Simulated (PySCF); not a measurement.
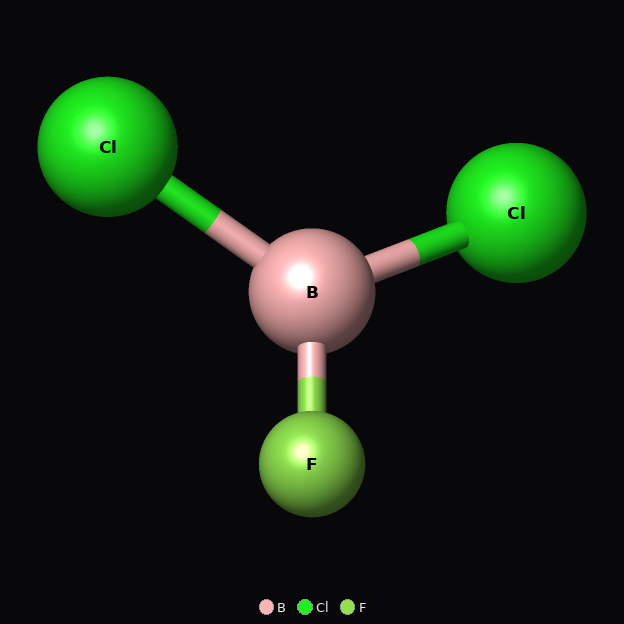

The geometry was computed by an optimisation with PBE0-D4/def2-TZVP. No frequency run is at hand to confirm it as a minimum. Properties computed with CCSD(T)/CBS estimate, frozen core: MP2 correlation extrapolated from def2-TZVPP and def2-QZVPP, CCSD(T) minus MP2 from the smaller set (PySCF 2.14.0).

### Estimate the T1 diagnostic.

0.012.
